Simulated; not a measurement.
SiH$_{3}$O$_{3}$F and related structures: several calculations on one system

**1. Relaxation**

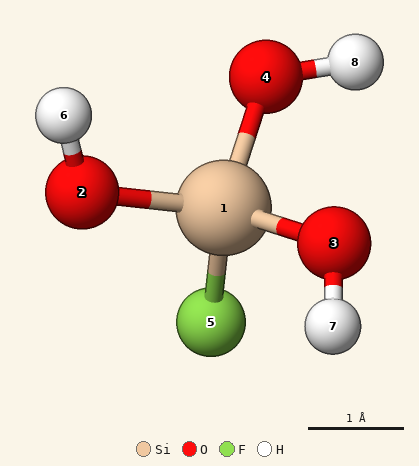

Starting structure of SiH3O3F. Style: ball-and-stick. Shown from a free direction.

It is one of the separated products of a reaction.

These are results of RKS PBE0-D4/def2-TZVP, not measurements.

Input file:
```yaml
crystal:
  periodic: [false, false, false]
  atoms:
    - {symbol: Si, position_ang: [0.251061, -0.332433, 0.771296]}
    - {symbol: O, position_ang: [0.460921, -1.810310, 1.399697]}
    - {symbol: O, position_ang: [-1.240328, -0.029802, 0.187998]}
    - {symbol: O, position_ang: [1.291203, -0.104462, -0.448229]}
    - {symbol: F, position_ang: [0.515117, 0.648785, 1.986849]}
    - {symbol: H, position_ang: [0.568357, -2.538749, 0.787361]}
    - {symbol: H, position_ang: [-1.961748, 0.049977, 0.813415]}
    - {symbol: H, position_ang: [1.056955, 0.556702, -1.102374]}
basis:
  gaussian: {orbitals: def2-TZVP}
hamiltonian: {xc: pbe0, dispersion: d4}
relax: {f_tol: 0.005, max_steps: 200}
```

Launched with:
```bash
dft run in.yaml --threads 4 --pin off --events-out ev --progress --plain --max-ram 9574MiB
```

Predict the outcome.

The largest move after the best rigid fit is that of H8, 0.026 Å. Largest moves by element: H 0.026 Å, F 0.013 Å, O 0.012 Å, Si 0.005 Å. Over 5 geometry steps the energy falls by 0.01 kcal/mol. The largest force component goes from 0.13 to 0.004 eV/Å. The run took 13 s on 4 threads of Arm Neoverse V2, on a shared host.

Final geometry:

```xyz
8

Si    0.2472   -0.3338    0.7682
O     0.4668   -1.8086    1.4003
O    -1.2454   -0.0378    0.1906
O     1.2855   -0.1111   -0.4557
F     0.5197    0.6543    1.9766
H     0.5587   -2.5419    0.7913
H    -1.9652    0.0458    0.8172
H     1.0742    0.5729   -1.0924
```

**2. Relaxation**

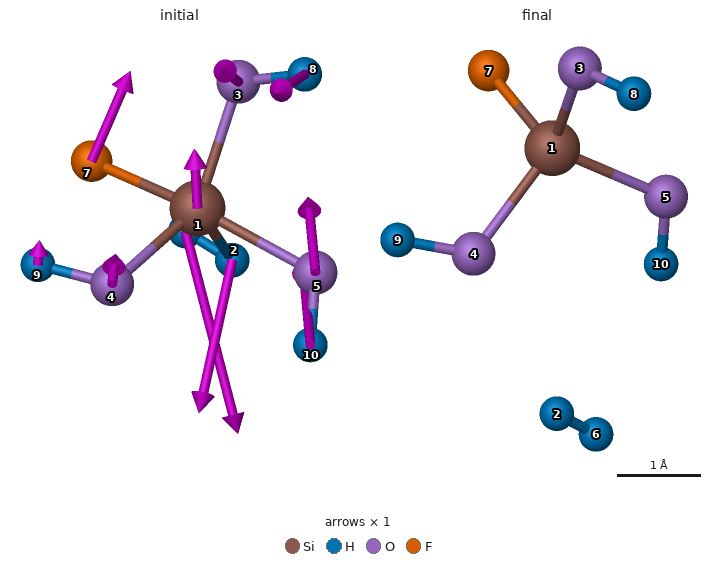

The structure of SiH₅O₃F (started from a transition state, displaced along its imaginary mode) before (left) and after (right) a relaxation, at one scale. The purple arrows give the displacements, at their true length.

Style: ball-and-stick. Shown at a tilt.

Level of theory: RKS PBE0-D4/def2-TZVP. Set-up: force threshold 0.005 eV/Å; at most 200 steps.

**Summarise the run.**

The largest move after the best rigid fit is that of H6, 2.54 Å. By element the largest moves are H 2.54 Å, O 1.31 Å, F 1.20 Å, Si 0.74 Å. Near-neighbour distances that change, for instance: Si1–H6 1.784 → 3.969 Å, Si1–H2 1.824 → 3.483 Å, Si1–F7 1.738 → 1.584 Å, H2–H6 0.675 → 0.748 Å. Among the angles between lasting bonds that change: O5–Si1–F7 158.1° → 112.6°, O3–Si1–O4 132.1° → 115.3°, O4–Si1–F7 91.6° → 108.2°. The energy falls by 208.5 kJ/mol in 90 accepted moves (105 points after the start). The largest force component goes from 4.4 to 0.0025 eV/Å. The line search rejected the trial steps at points 12, 17, 46, 61, 62, 64, 66, 71 and more of the run, counted from 0. The forces were under the threshold at step 63 (counted from 0), but the run went on from there.

**3. Reaction**

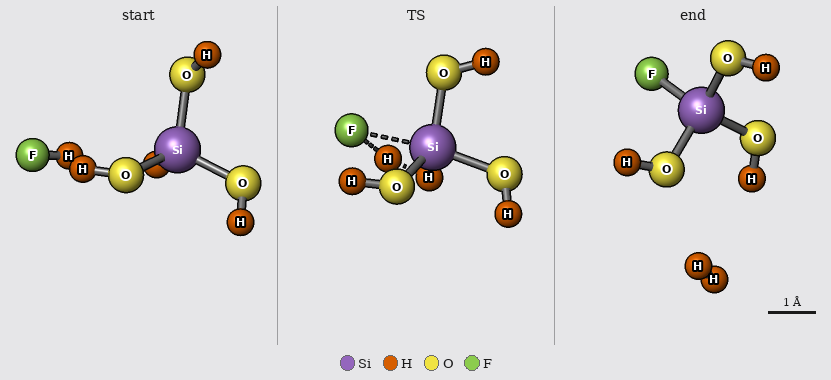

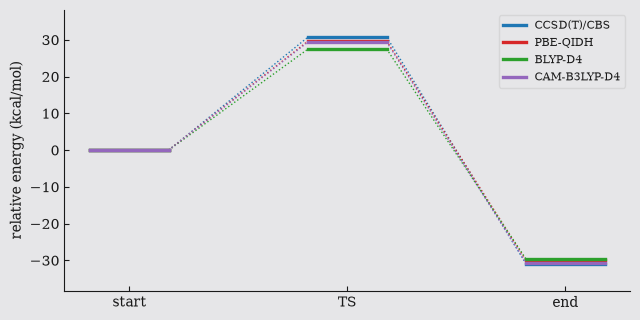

A reaction step of SiH₅O₃F, with its energy diagram. The picture is a ball-and-stick view, seen at a tilt. Dashed sticks mark bonds that form or break.

Stationary points at PBE0-D4/def2-TZVP, single-point energies with CCSD(T)/CBS, PBE-QIDH, BLYP-D4, CAM-B3LYP-D4 (def2-TZVPP where no basis is named). The energies are electronic, without zero-point or thermal terms, and both ends are the minima reached downhill from the saddle, with any fragments still in contact. CCSD(T)/CBS stands for a frozen-core estimate: MP2 correlation extrapolated from def2-TZVPP and def2-QZVPP, CCSD(T) minus MP2 from the smaller set.

Question: What happens, and what does it cost?

Answer: Counted by bonded pieces, the start holds HF + SiH₄O₃ and the end holds H₂ + SiH₃O₃F. From the start over the saddle to the end, bonds form: F–Si (3.28 → 1.96 → 1.58 Å), H–H (1.89 → 0.98 → 0.75 Å). Bonds break: H–Si (1.49 → 1.67 → 3.48 Å), F–H (0.93 → 1.20 → 4.67 Å). The saddle has one imaginary mode, 941i cm⁻¹. With CCSD(T)/CBS the barrier is 30.8 kcal/mol from the start and 61.7 kcal/mol from the end, and the end lies 30.9 kcal/mol below the start.

```tsv
level	barrier from the start (kcal/mol)	barrier from the end (kcal/mol)	the end less the start (kcal/mol)
CCSD(T)/CBS	30.8	61.7	−30.9
PBE-QIDH	29.7	59.7	−30.0
BLYP-D4	27.5	57.2	−29.7
CAM-B3LYP-D4	29.4	60.1	−30.7
```

Against CCSD(T)/CBS, PBE-QIDH comes closest on the barrier from the start (−1.1 kcal/mol) and BLYP-D4 misses most (−3.3 kcal/mol).
